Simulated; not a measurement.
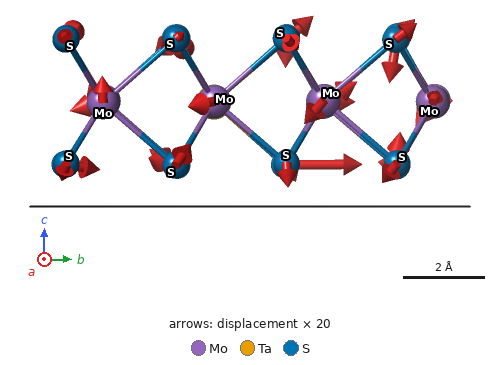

This is a relaxation of a slab of composition Mo15TaS32. The starting structure is drawn; red arrows show the displacements, 20 times their true length.

The picture is a ball-and-stick view of the cell of the calculation, outlined in the plane, without the vacuum, seen along the a axis.

Level of theory: DFT, PBEsol, PAW, plane waves. (plane-wave cutoff 420 eV; k-point mesh 1 × 1 × 1; collinear spin; atoms relaxed in a fixed cell; force threshold 0.03 eV/Å; at most 80 steps)

> Atoms of which element are displaced furthest, and by how much?

Sulfur: up to 0.097 Å, against 0.052 Å for molybdenum.

> What did the optimiser do to the structure, and how much energy did it gain?

An S atom moves most relative to the layer's centre: 0.097 Å within the plane. Largest moves by element: S 0.097 Å, Mo 0.052 Å, Ta 0.019 Å. The cell doesn't change. Among the contacts that change: Mo–S 2.475 → 2.379 Å, S–Ta 2.332 → 2.424 Å, Mo–S 2.316 → 2.388 Å, Mo–S 2.457 → 2.391 Å. Among the angles between lasting bonds that change: S–Mo–S 132.8° → 135.9°, S–Ta–S 79.9° → 82.9°, S–Mo–S 138.0° → 135.0°. The energy falls by 0.607 eV per cell of the calculation in 3 geometry steps. Largest force component: 1.3 eV/Å at the start, 0.0052 eV/Å at the end.

Cost: the PBEsol relaxation behind this (48 atoms in its input) took 5.3 s of wall time on one NVIDIA GB200 GPU, with 8 threads of Arm Neoverse V2. The command was `dft run in.yaml --threads 8 --pin off --max-ram 118750MiB --runs-dir r --events-out ev --progress --plain --backend cuda --devices 0, --max-vram 170GiB`. The host was shared with other jobs. The program was a development build.
